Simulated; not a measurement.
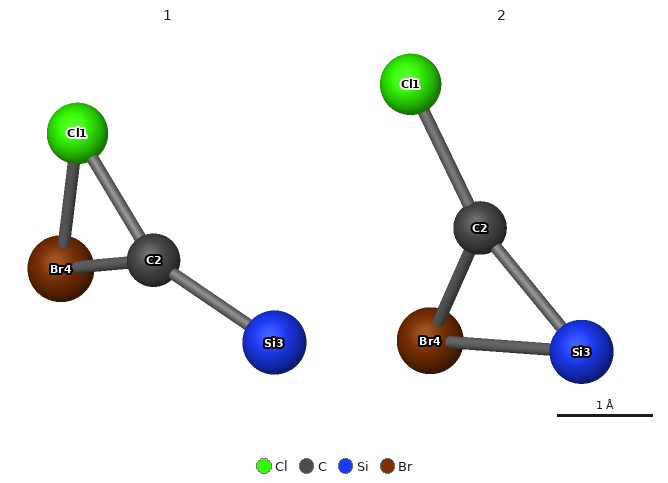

Two geometries of SiCBrCl, drawn at one scale. One is the start of a relaxation, the other its converged end. Style: ball-and-stick. Shown from a free direction.

These are results of RKS PBE-D4/def2-SVP, not measurements. Settings: force threshold 0.03 eV/Å; at most 250 steps.

Question: Which of the two is the end point?

Answer: Structure 2 is the relaxed one. After 12 geometry steps the energy has fallen by 780.5 kJ/mol. Largest force component: 16 eV/Å at the start, 0.0049 eV/Å at the end. Br4 moves most after the best rigid fit: 0.84 Å. By element the largest moves are Br 0.84 Å, Cl 0.72 Å, Si 0.47 Å, C 0.36 Å. Some distances before and after: Cl1–Br4 1.898 → 3.234 Å, Si3–Br4 3.385 → 2.622 Å, C2–Br4 1.950 → 2.072 Å, Cl1–C2 1.619 → 1.687 Å. Bonds break: Cl1–Br4 (1.90 → 3.23 Å). Among the angles between lasting bonds that change: Cl1–C2–Br4 63.5° → 118.4°, Si3–C2–Br4 135.9° → 86.2°. The run took 22 s on 2 threads of Intel Xeon Platinum 8259CL @ 2.50GHz, with other jobs on the host.
